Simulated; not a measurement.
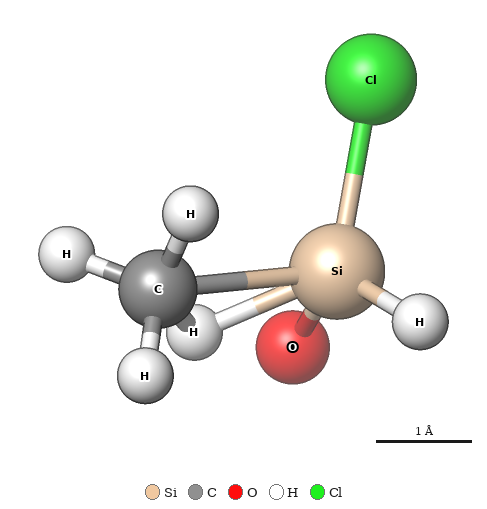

The structure as given in the input (ball-and-stick view, seen at a tilt). Bond lengths as drawn: Cl–Si 2.05 Å, C–H 1.09 to 1.33 Å, C–Si 2.11 Å, H–Si 1.48 to 1.65 Å and O–Si 1.57 Å.

# CH5ClOSi: molecular dynamics (part 1 of 5)

The run: molecular dynamics of CH5ClOSi. Method and program: UKS PBE0-D4/6-31G*.

It belongs to a series of runs on one base structure; here: dynamics from the highest image of the converged band.

Output
```
Engine: dft, aarch64-unknown-linux-gnu
Functional definition: PBE0
  parameter a = 0.25
  parameter kappa = 0.804
  parameter beta = 0.06672455060314922
  exchange = (1 - a)*pbe_x(kappa = kappa, mu = beta*pi^2/3) + a*exact_x
  correlation = pbe_c(beta = beta)
832 factors; integrals over basis functions are off by at most 5.3e-4 eV
mean field evaluation 1: about -23546.7357 eV, gradient 4.3e1 eV
mean field evaluation 2: about -23522.2355 eV, gradient 8.6e1 eV
mean field evaluation 4: about -23553.6397 eV, gradient 4.0e0 eV
mean field evaluation 8: about -23553.7293 eV, gradient 3.6e-2 eV
mean field -23553.72926111 eV, -865.5835850546 hartree, gradient 7.8e-5 eV, S^2 0.000000; 0 other end points of the search recorded, 0 dependent functions left out
the calculation of the forces begins
reference -23553.72928411 eV, -865.5835858999 hartree; 25, 25 occupied and 53, 53 virtual orbitals, 832 factors
md step     0: t =     0.00 fs  T =   100.0 K  F+E_penalty+E_count = -23553.88661119 eV  E_kin = 0.090482 eV  conserved = -23553.79612919 eV  (27 SCF iters)
these checks for a lower state are left out or cut short: starts, cluster_reference, orbital_swaps, neighbouring_geometries, increment
832 factors; integrals over basis functions are off by at most 5.3e-4 eV
mean field evaluation 16: about -23553.7106 eV, gradient 3.8e-1 eV
mean field -23553.72716450 eV, -865.5835080058 hartree, gradient 1.6e-5 eV, S^2 0.000000; 0 other end points of the search recorded, 0 dependent functions left out
the calculation of the forces begins
reference -23553.72718750 eV, -865.5835088510 hartree; 25, 25 occupied and 53, 53 virtual orbitals, 832 factors
md step     1: t =     0.50 fs  T =    97.7 K  F+E_penalty+E_count = -23553.88448195 eV  E_kin = 0.088381 eV  conserved = -23553.79610134 eV  (27 SCF iters)
[... from here on the SCF iterations and repeated set-up lines of each step are left out, up to the last step ...]
md step     2: t =     1.00 fs  T =    90.6 K  F+E_penalty+E_count = -23553.87795118 eV  E_kin = 0.081969 eV  conserved = -23553.79598190 eV  (27 SCF iters)
md step     3: t =     1.50 fs  T =    80.8 K  F+E_penalty+E_count = -23553.86893212 eV  E_kin = 0.073127 eV  conserved = -23553.79580543 eV  (27 SCF iters)
md step     4: t =     2.00 fs  T =    71.3 K  F+E_penalty+E_count = -23553.86018990 eV  E_kin = 0.064551 eV  conserved = -23553.79563864 eV  (27 SCF iters)
md step     5: t =     2.50 fs  T =    64.9 K  F+E_penalty+E_count = -23553.85431306 eV  E_kin = 0.058761 eV  conserved = -23553.79555177 eV  (25 SCF iters)
md step     6: t =     3.00 fs  T =    63.1 K  F+E_penalty+E_count = -23553.85265230 eV  E_kin = 0.057073 eV  conserved = -23553.79557898 eV  (26 SCF iters)
md step     7: t =     3.50 fs  T =    65.3 K  F+E_penalty+E_count = -23553.85479980 eV  E_kin = 0.059100 eV  conserved = -23553.79569952 eV  (26 SCF iters)
md step     8: t =     4.00 fs  T =    69.7 K  F+E_penalty+E_count = -23553.85890157 eV  E_kin = 0.063051 eV  conserved = -23553.79585053 eV  (27 SCF iters)
md step     9: t =     4.50 fs  T =    73.6 K  F+E_penalty+E_count = -23553.86260400 eV  E_kin = 0.066640 eV  conserved = -23553.79596423 eV  (26 SCF iters)
md step    10: t =     5.00 fs  T =    75.3 K  F+E_penalty+E_count = -23553.86409260 eV  E_kin = 0.068093 eV  conserved = -23553.79600009 eV  (26 SCF iters)
md step    11: t =     5.50 fs  T =    73.8 K  F+E_penalty+E_count = -23553.86273817 eV  E_kin = 0.066784 eV  conserved = -23553.79595437 eV  (27 SCF iters)
md step    12: t =     6.00 fs  T =    70.0 K  F+E_penalty+E_count = -23553.85918435 eV  E_kin = 0.063333 eV  conserved = -23553.79585109 eV  (27 SCF iters)
md step    13: t =     6.50 fs  T =    65.5 K  F+E_penalty+E_count = -23553.85500188 eV  E_kin = 0.059278 eV  conserved = -23553.79572433 eV  (27 SCF iters)
md step    14: t =     7.00 fs  T =    62.5 K  F+E_penalty+E_count = -23553.85215997 eV  E_kin = 0.056554 eV  conserved = -23553.79560604 eV  (27 SCF iters)
md step    15: t =     7.50 fs  T =    63.0 K  F+E_penalty+E_count = -23553.85252015 eV  E_kin = 0.057002 eV  conserved = -23553.79551806 eV  (27 SCF iters)
md step    16: t =     8.00 fs  T =    68.5 K  F+E_penalty+E_count = -23553.85747534 eV  E_kin = 0.062004 eV  conserved = -23553.79547131 eV  (27 SCF iters)
md step    17: t =     8.50 fs  T =    79.9 K  F+E_penalty+E_count = -23553.86777203 eV  E_kin = 0.072308 eV  conserved = -23553.79546419 eV  (26 SCF iters)
md step    18: t =     9.00 fs  T =    97.3 K  F+E_penalty+E_count = -23553.88352860 eV  E_kin = 0.088045 eV  conserved = -23553.79548369 eV  (26 SCF iters)
md step    19: t =     9.50 fs  T =   120.4 K  F+E_penalty+E_count = -23553.90444861 eV  E_kin = 0.108944 eV  conserved = -23553.79550440 eV  (27 SCF iters)
md step    20: t =    10.00 fs  T =   148.9 K  F+E_penalty+E_count = -23553.93023716 eV  E_kin = 0.134749 eV  conserved = -23553.79548847 eV  (27 SCF iters)
md step    21: t =    10.50 fs  T =   183.3 K  F+E_penalty+E_count = -23553.96121226 eV  E_kin = 0.165823 eV  conserved = -23553.79538879 eV  (29 SCF iters)
md step    22: t =    11.00 fs  T =   225.3 K  F+E_penalty+E_count = -23553.99905016 eV  E_kin = 0.203890 eV  conserved = -23553.79515997 eV  (29 SCF iters)
md step    23: t =    11.50 fs  T =   279.3 K  F+E_penalty+E_count = -23554.04749679 eV  E_kin = 0.252719 eV  conserved = -23553.79477758 eV  (29 SCF iters)
md step    24: t =    12.00 fs  T =   352.0 K  F+E_penalty+E_count = -23554.11274883 eV  E_kin = 0.318482 eV  conserved = -23553.79426659 eV  (27 SCF iters)
md step    25: t =    12.50 fs  T =   452.4 K  F+E_penalty+E_count = -23554.20309771 eV  E_kin = 0.409366 eV  conserved = -23553.79373161 eV  (27 SCF iters)
md step    26: t =    13.00 fs  T =   590.2 K  F+E_penalty+E_count = -23554.32741681 eV  E_kin = 0.534032 eV  conserved = -23553.79338454 eV  (28 SCF iters, 3 dispersion substeps)
md step    27: t =    13.50 fs  T =   772.0 K  F+E_penalty+E_count = -23554.49209601 eV  E_kin = 0.698488 eV  conserved = -23553.79360850 eV  (27 SCF iters, 3 dispersion substeps)
md step    28: t =    14.00 fs  T =   995.4 K  F+E_penalty+E_count = -23554.69568629 eV  E_kin = 0.900684 eV  conserved = -23553.79500256 eV  (28 SCF iters, 3 dispersion substeps)
md step    29: t =    14.50 fs  T =  1240.4 K  F+E_penalty+E_count = -23554.92064421 eV  E_kin = 1.122368 eV  conserved = -23553.79827642 eV  (28 SCF iters, 3 dispersion substeps)
md step    30: t =    15.00 fs  T =  1460.2 K  F+E_penalty+E_count = -23555.12467766 eV  E_kin = 1.321197 eV  conserved = -23553.80348018 eV  (27 SCF iters, 3 dispersion substeps)
md step    31: t =    15.50 fs  T =  1587.0 K  F+E_penalty+E_count = -23555.24386065 eV  E_kin = 1.435935 eV  conserved = -23553.80792578 eV  (26 SCF iters, 3 dispersion substeps)
md step    32: t =    16.00 fs  T =  1581.5 K  F+E_penalty+E_count = -23555.23575306 eV  E_kin = 1.430981 eV  conserved = -23553.80477228 eV  (26 SCF iters, 3 dispersion substeps)
md step    33: t =    16.50 fs  T =  1522.6 K  F+E_penalty+E_count = -23555.16935315 eV  E_kin = 1.377696 eV  conserved = -23553.79165682 eV  (27 SCF iters, 3 dispersion substeps)
md step    34: t =    17.00 fs  T =  1598.9 K  F+E_penalty+E_count = -23555.23205169 eV  E_kin = 1.446697 eV  conserved = -23553.78535489 eV  (28 SCF iters, 3 dispersion substeps)
md step    35: t =    17.50 fs  T =  1885.4 K  F+E_penalty+E_count = -23555.50377042 eV  E_kin = 1.705975 eV  conserved = -23553.79779512 eV  (29 SCF iters, 3 dispersion substeps)
md step    36: t =    18.00 fs  T =  2217.3 K  F+E_penalty+E_count = -23555.81704326 eV  E_kin = 2.006286 eV  conserved = -23553.81075686 eV  (27 SCF iters, 3 dispersion substeps)
md step    37: t =    18.50 fs  T =  2397.8 K  F+E_penalty+E_count = -23555.98146694 eV  E_kin = 2.169613 eV  conserved = -23553.81185371 eV  (27 SCF iters, 3 dispersion substeps)
md step    38: t =    19.00 fs  T =  2382.4 K  F+E_penalty+E_count = -23555.96200051 eV  E_kin = 2.155598 eV  conserved = -23553.80640203 eV  (26 SCF iters, 3 dispersion substeps)
md step    39: t =    19.50 fs  T =  2238.5 K  F+E_penalty+E_count = -23555.82625637 eV  E_kin = 2.025449 eV  conserved = -23553.80080722 eV  (27 SCF iters, 3 dispersion substeps)
md step    40: t =    20.00 fs  T =  2051.7 K  F+E_penalty+E_count = -23555.65356112 eV  E_kin = 1.856438 eV  conserved = -23553.79712310 eV  (29 SCF iters, 3 dispersion substeps)
md step    41: t =    20.50 fs  T =  1883.2 K  F+E_penalty+E_count = -23555.49914100 eV  E_kin = 1.703970 eV  conserved = -23553.79517082 eV  (27 SCF iters, 3 dispersion substeps)
md step    42: t =    21.00 fs  T =  1767.2 K  F+E_penalty+E_count = -23555.39328535 eV  E_kin = 1.598972 eV  conserved = -23553.79431351 eV  (28 SCF iters, 3 dispersion substeps)
md step    43: t =    21.50 fs  T =  1719.2 K  F+E_penalty+E_count = -23555.34961143 eV  E_kin = 1.555586 eV  conserved = -23553.79402515 eV  (29 SCF iters, 3 dispersion substeps)
md step    44: t =    22.00 fs  T =  1744.8 K  F+E_penalty+E_count = -23555.37273243 eV  E_kin = 1.578706 eV  conserved = -23553.79402692 eV  (29 SCF iters, 3 dispersion substeps)
md step    45: t =    22.50 fs  T =  1843.7 K  F+E_penalty+E_count = -23555.46251618 eV  E_kin = 1.668213 eV  conserved = -23553.79430269 eV  (28 SCF iters, 3 dispersion substeps)
md step    46: t =    23.00 fs  T =  2010.5 K  F+E_penalty+E_count = -23555.61428549 eV  E_kin = 1.819155 eV  conserved = -23553.79513040 eV  (28 SCF iters, 3 dispersion substeps)
md step    47: t =    23.50 fs  T =  2229.6 K  F+E_penalty+E_count = -23555.81452257 eV  E_kin = 2.017387 eV  conserved = -23553.79713576 eV  (28 SCF iters, 3 dispersion substeps)
md step    48: t =    24.00 fs  T =  2465.1 K  F+E_penalty+E_count = -23556.03175869 eV  E_kin = 2.230508 eV  conserved = -23553.80125116 eV  (28 SCF iters, 3 dispersion substeps)
md step    49: t =    24.50 fs  T =  2648.4 K  F+E_penalty+E_count = -23556.20442427 eV  E_kin = 2.396298 eV  conserved = -23553.80812595 eV  (30 SCF iters, 3 dispersion substeps)
md step    50: t =    25.00 fs  T =  2675.6 K  F+E_penalty+E_count = -23556.23664535 eV  E_kin = 2.420967 eV  conserved = -23553.81567832 eV  (29 SCF iters, 3 dispersion substeps)
md step    51: t =    25.50 fs  T =  2458.4 K  F+E_penalty+E_count = -23556.03931065 eV  E_kin = 2.224454 eV  conserved = -23553.81485621 eV  (30 SCF iters, 3 dispersion substeps)
md step    52: t =    26.00 fs  T =  2063.5 K  F+E_penalty+E_count = -23555.66305841 eV  E_kin = 1.867122 eV  conserved = -23553.79593680 eV  (27 SCF iters, 3 dispersion substeps)
md step    53: t =    26.50 fs  T =  1788.6 K  F+E_penalty+E_count = -23555.39687149 eV  E_kin = 1.618351 eV  conserved = -23553.77852058 eV  (26 SCF iters, 3 dispersion substeps)
md step    54: t =    27.00 fs  T =  1860.1 K  F+E_penalty+E_count = -23555.47524887 eV  E_kin = 1.683086 eV  conserved = -23553.79216260 eV  (26 SCF iters, 3 dispersion substeps)
md step    55: t =    27.50 fs  T =  2104.2 K  F+E_penalty+E_count = -23555.71655497 eV  E_kin = 1.903946 eV  conserved = -23553.81260918 eV  (26 SCF iters, 3 dispersion substeps)
md step    56: t =    28.00 fs  T =  2210.9 K  F+E_penalty+E_count = -23555.81581079 eV  E_kin = 2.000436 eV  conserved = -23553.81537462 eV  (26 SCF iters, 3 dispersion substeps)
md step    57: t =    28.50 fs  T =  2083.4 K  F+E_penalty+E_count = -23555.69323507 eV  E_kin = 1.885143 eV  conserved = -23553.80809231 eV  (27 SCF iters, 3 dispersion substeps)
md step    58: t =    29.00 fs  T =  1801.6 K  F+E_penalty+E_count = -23555.43088215 eV  E_kin = 1.630141 eV  conserved = -23553.80074071 eV  (27 SCF iters, 3 dispersion substeps)
md step    59: t =    29.50 fs  T =  1474.6 K  F+E_penalty+E_count = -23555.13036299 eV  E_kin = 1.334257 eV  conserved = -23553.79610591 eV  (27 SCF iters, 3 dispersion substeps)
md step    60: t =    30.00 fs  T =  1179.4 K  F+E_penalty+E_count = -23554.86085745 eV  E_kin = 1.067117 eV  conserved = -23553.79374015 eV  (27 SCF iters, 3 dispersion substeps)
md step    61: t =    30.50 fs  T =   957.9 K  F+E_penalty+E_count = -23554.65946069 eV  E_kin = 0.866728 eV  conserved = -23553.79273252 eV  (29 SCF iters, 3 dispersion substeps)
md step    62: t =    31.00 fs  T =   829.0 K  F+E_penalty+E_count = -23554.54259788 eV  E_kin = 0.750135 eV  conserved = -23553.79246240 eV  (28 SCF iters, 3 dispersion substeps)
md step    63: t =    31.50 fs  T =   798.1 K  F+E_penalty+E_count = -23554.51483915 eV  E_kin = 0.722157 eV  conserved = -23553.79268179 eV  (28 SCF iters, 3 dispersion substeps)
md step    64: t =    32.00 fs  T =   861.0 K  F+E_penalty+E_count = -23554.57259586 eV  E_kin = 0.779081 eV  conserved = -23553.79351453 eV  (28 SCF iters, 3 dispersion substeps)
md step    65: t =    32.50 fs  T =  1002.2 K  F+E_penalty+E_count = -23554.70229684 eV  E_kin = 0.906794 eV  conserved = -23553.79550296 eV  (29 SCF iters, 3 dispersion substeps)
md step    66: t =    33.00 fs  T =  1185.9 K  F+E_penalty+E_count = -23554.87263346 eV  E_kin = 1.073004 eV  conserved = -23553.79962921 eV  (28 SCF iters, 3 dispersion substeps)
md step    67: t =    33.50 fs  T =  1342.8 K  F+E_penalty+E_count = -23555.02182449 eV  E_kin = 1.215026 eV  conserved = -23553.80679842 eV  (27 SCF iters, 3 dispersion substeps)
md step    68: t =    34.00 fs  T =  1365.0 K  F+E_penalty+E_count = -23555.05035506 eV  E_kin = 1.235041 eV  conserved = -23553.81531379 eV  (26 SCF iters, 3 dispersion substeps)
md step    69: t =    34.50 fs  T =  1153.2 K  F+E_penalty+E_count = -23554.85918248 eV  E_kin = 1.043481 eV  conserved = -23553.81570110 eV  (26 SCF iters, 3 dispersion substeps)
md step    70: t =    35.00 fs  T =   771.4 K  F+E_penalty+E_count = -23554.49376654 eV  E_kin = 0.698003 eV  conserved = -23553.79576323 eV  (26 SCF iters, 3 dispersion substeps)
md step    71: t =    35.50 fs  T =   550.0 K  F+E_penalty+E_count = -23554.27317478 eV  E_kin = 0.497616 eV  conserved = -23553.77555866 eV  (27 SCF iters, 3 dispersion substeps)
md step    72: t =    36.00 fs  T =   755.3 K  F+E_penalty+E_count = -23554.47419655 eV  E_kin = 0.683450 eV  conserved = -23553.79074613 eV  (27 SCF iters, 3 dispersion substeps)
md step    73: t =    36.50 fs  T =  1189.9 K  F+E_penalty+E_count = -23554.89073755 eV  E_kin = 1.076612 eV  conserved = -23553.81412567 eV  (27 SCF iters, 3 dispersion substeps)
md step    74: t =    37.00 fs  T =  1490.2 K  F+E_penalty+E_count = -23555.16539999 eV  E_kin = 1.348324 eV  conserved = -23553.81707638 eV  (26 SCF iters, 3 dispersion substeps)
md step    75: t =    37.50 fs  T =  1540.5 K  F+E_penalty+E_count = -23555.20275712 eV  E_kin = 1.393885 eV  conserved = -23553.80887184 eV  (27 SCF iters, 3 dispersion substeps)
md step    76: t =    38.00 fs  T =  1427.1 K  F+E_penalty+E_count = -23555.09217451 eV  E_kin = 1.291314 eV  conserved = -23553.80086101 eV  (28 SCF iters, 3 dispersion substeps)
md step    77: t =    38.50 fs  T =  1268.1 K  F+E_penalty+E_count = -23554.94338038 eV  E_kin = 1.147432 eV  conserved = -23553.79594801 eV  (28 SCF iters, 3 dispersion substeps)
md step    78: t =    39.00 fs  T =  1145.0 K  F+E_penalty+E_count = -23554.82956767 eV  E_kin = 1.036051 eV  conserved = -23553.79351683 eV  (28 SCF iters, 3 dispersion substeps)
md step    79: t =    39.50 fs  T =  1101.3 K  F+E_penalty+E_count = -23554.78899895 eV  E_kin = 0.996456 eV  conserved = -23553.79254252 eV  (28 SCF iters, 3 dispersion substeps)
md step    80: t =    40.00 fs  T =  1155.3 K  F+E_penalty+E_count = -23554.83773412 eV  E_kin = 1.045360 eV  conserved = -23553.79237387 eV  (28 SCF iters, 3 dispersion substeps)
md step    81: t =    40.50 fs  T =  1310.8 K  F+E_penalty+E_count = -23554.97881079 eV  E_kin = 1.186022 eV  conserved = -23553.79278872 eV  (28 SCF iters, 3 dispersion substeps)
md step    82: t =    41.00 fs  T =  1560.0 K  F+E_penalty+E_count = -23555.20553454 eV  E_kin = 1.411560 eV  conserved = -23553.79397465 eV  (28 SCF iters, 3 dispersion substeps)
md step    83: t =    41.50 fs  T =  1881.2 K  F+E_penalty+E_count = -23555.49871473 eV  E_kin = 1.702162 eV  conserved = -23553.79655250 eV  (29 SCF iters, 3 dispersion substeps)
md step    84: t =    42.00 fs  T =  2228.5 K  F+E_penalty+E_count = -23555.81789786 eV  E_kin = 2.016381 eV  conserved = -23553.80151638 eV  (27 SCF iters, 3 dispersion substeps)
md step    85: t =    42.50 fs  T =  2519.3 K  F+E_penalty+E_count = -23556.08892870 eV  E_kin = 2.279492 eV  conserved = -23553.80943621 eV  (26 SCF iters, 3 dispersion substeps)
md step    86: t =    43.00 fs  T =  2635.9 K  F+E_penalty+E_count = -23556.20245402 eV  E_kin = 2.385057 eV  conserved = -23553.81739700 eV  (27 SCF iters, 3 dispersion substeps)
md step    87: t =    43.50 fs  T =  2492.4 K  F+E_penalty+E_count = -23556.06951932 eV  E_kin = 2.255153 eV  conserved = -23553.81436670 eV  (26 SCF iters, 3 dispersion substeps)
md step    88: t =    44.00 fs  T =  2196.5 K  F+E_penalty+E_count = -23555.77929878 eV  E_kin = 1.987420 eV  conserved = -23553.79187832 eV  (26 SCF iters, 3 dispersion substeps)
md step    89: t =    44.50 fs  T =  2088.3 K  F+E_penalty+E_count = -23555.66747196 eV  E_kin = 1.889536 eV  conserved = -23553.77793629 eV  (26 SCF iters, 3 dispersion substeps)
md step    90: t =    45.00 fs  T =  2345.0 K  F+E_penalty+E_count = -23555.91969380 eV  E_kin = 2.121790 eV  conserved = -23553.79790354 eV  (26 SCF iters, 3 dispersion substeps)
md step    91: t =    45.50 fs  T =  2706.9 K  F+E_penalty+E_count = -23556.26658555 eV  E_kin = 2.449301 eV  conserved = -23553.81728469 eV  (26 SCF iters, 3 dispersion substeps)
md step    92: t =    46.00 fs  T =  2861.7 K  F+E_penalty+E_count = -23556.40625115 eV  E_kin = 2.589367 eV  conserved = -23553.81688439 eV  (26 SCF iters, 3 dispersion substeps)
md step    93: t =    46.50 fs  T =  2755.2 K  F+E_penalty+E_count = -23556.30135503 eV  E_kin = 2.492968 eV  conserved = -23553.80838681 eV  (27 SCF iters, 3 dispersion substeps)
md step    94: t =    47.00 fs  T =  2490.8 K  F+E_penalty+E_count = -23556.05471915 eV  E_kin = 2.253704 eV  conserved = -23553.80101491 eV  (27 SCF iters, 3 dispersion substeps)
md step    95: t =    47.50 fs  T =  2181.6 K  F+E_penalty+E_count = -23555.77055256 eV  E_kin = 1.973997 eV  conserved = -23553.79655509 eV  (28 SCF iters, 3 dispersion substeps)
md step    96: t =    48.00 fs  T =  1903.3 K  F+E_penalty+E_count = -23555.51635884 eV  E_kin = 1.722119 eV  conserved = -23553.79423974 eV  (28 SCF iters, 3 dispersion substeps)
md step    97: t =    48.50 fs  T =  1697.1 K  F+E_penalty+E_count = -23555.32869921 eV  E_kin = 1.535531 eV  conserved = -23553.79316800 eV  (28 SCF iters, 3 dispersion substeps)
md step    98: t =    49.00 fs  T =  1582.7 K  F+E_penalty+E_count = -23555.22489385 eV  E_kin = 1.432087 eV  conserved = -23553.79280696 eV  (29 SCF iters, 3 dispersion substeps)
md step    99: t =    49.50 fs  T =  1567.0 K  F+E_penalty+E_count = -23555.21078810 eV  E_kin = 1.417814 eV  conserved = -23553.79297442 eV  (31 SCF iters, 3 dispersion substeps)
md step   100: t =    50.00 fs  T =  1646.6 K  F+E_penalty+E_count = -23555.28360991 eV  E_kin = 1.489834 eV  conserved = -23553.79377572 eV  (30 SCF iters, 3 dispersion substeps)
md step   101: t =    50.50 fs  T =  1806.8 K  F+E_penalty+E_count = -23555.43040005 eV  E_kin = 1.634819 eV  conserved = -23553.79558096 eV  (29 SCF iters, 3 dispersion substeps)
md step   102: t =    51.00 fs  T =  2015.4 K  F+E_penalty+E_count = -23555.62257781 eV  E_kin = 1.823606 eV  conserved = -23553.79897174 eV  (27 SCF iters, 3 dispersion substeps)
md step   103: t =    51.50 fs  T =  2214.6 K  F+E_penalty+E_count = -23555.80821641 eV  E_kin = 2.003810 eV  conserved = -23553.80440659 eV  (27 SCF iters, 3 dispersion substeps)
md step   104: t =    52.00 fs  T =  2318.0 K  F+E_penalty+E_count = -23555.90825418 eV  E_kin = 2.097328 eV  conserved = -23553.81092597 eV  (29 SCF iters, 3 dispersion substeps)
md step   105: t =    52.50 fs  T =  2236.1 K  F+E_penalty+E_count = -23555.83679471 eV  E_kin = 2.023245 eV  conserved = -23553.81354963 eV  (29 SCF iters, 3 dispersion substeps)
md step   106: t =    53.00 fs  T =  1960.8 K  F+E_penalty+E_count = -23555.57831375 eV  E_kin = 1.774207 eV  conserved = -23553.80410659 eV  (30 SCF iters, 3 dispersion substeps)
md step   107: t =    53.50 fs  T =  1659.9 K  F+E_penalty+E_count = -23555.28881300 eV  E_kin = 1.501950 eV  conserved = -23553.78686309 eV  (29 SCF iters, 3 dispersion substeps)
md step   108: t =    54.00 fs  T =  1574.1 K  F+E_penalty+E_count = -23555.20974925 eV  E_kin = 1.424276 eV  conserved = -23553.78547351 eV  (29 SCF iters, 3 dispersion substeps)
md step   109: t =    54.50 fs  T =  1725.1 K  F+E_penalty+E_count = -23555.36180861 eV  E_kin = 1.560891 eV  conserved = -23553.80091744 eV  (29 SCF iters, 3 dispersion substeps)
md step   110: t =    55.00 fs  T =  1900.5 K  F+E_penalty+E_count = -23555.52982504 eV  E_kin = 1.719592 eV  conserved = -23553.81023262 eV  (29 SCF iters, 3 dispersion substeps)
md step   111: t =    55.50 fs  T =  1933.1 K  F+E_penalty+E_count = -23555.55761838 eV  E_kin = 1.749126 eV  conserved = -23553.80849190 eV  (29 SCF iters, 3 dispersion substeps)
```

Cost: the PBE0-D4/6-31G* dynamics run behind this (9 atoms in its input) took 9.6 min on 2 threads of Arm Neoverse V1, with a peak memory of 0.21 GiB. The command was `dft run input.yaml --threads 2 --pin off --max-ram 3072MiB --backend cpu --events-out ev --progress --plain --runs-dir out`. The host was shared, so the time is rough. The program was a development build.
